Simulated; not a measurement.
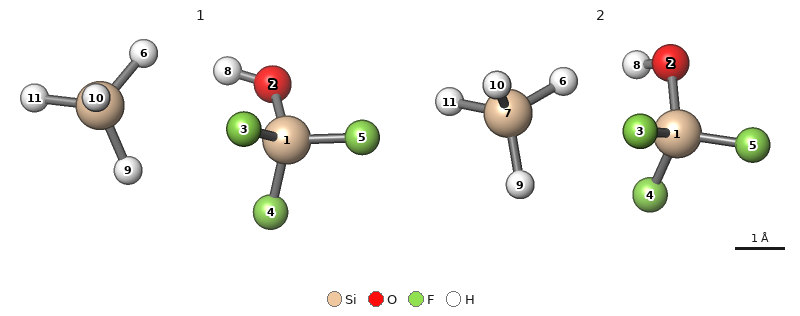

Two geometries of Si2H5OF3, drawn at one scale. One is the start of a relaxation, the other its converged end. A ball-and-stick model, seen from a free direction.

Theory: RKS PBE-D4/def2-SVP. (no spin polarisation; force threshold 0.03 eV/Å; at most 50 steps)

Question: Which one is relaxed?

Answer: Structure 1 is the relaxed one. The run was meant to prepare an end point of a later path (reaction) calculation, from a guessed geometry; whether the relaxed structure still is that end point isn't judged here. H6 moves most after the best rigid fit: 0.71 Å. Largest moves by element: H 0.71 Å, F 0.63 Å, O 0.51 Å, Si 0.24 Å. Near-neighbour distances that change, for instance: Si1–O2 1.708 → 1.635 Å, H6–Si7 1.453 → 1.511 Å, Si1–F3 1.615 → 1.620 Å. Bond angles that change, for instance: Si1–O2–H8 112.5° → 115.9°, F3–Si1–F5 106.5° → 109.0°. Among other motions, groups turn about Si1–O2 by about 55°. Over 21 accepted moves (23 points after the start) the energy falls by 23.0 kJ/mol. The largest force component goes from 1.7 to 0.016 eV/Å. The line search rejected the trial steps at points 4, 19 of the run, counted from 0. The forces were under the threshold at step 10 (counted from 0), but the run went on from there. The run took 54 s on 2 threads of Intel(R) Xeon(R) Platinum 8488C (Sapphire Rapids) (shared host), peak memory 0.17 GiB.
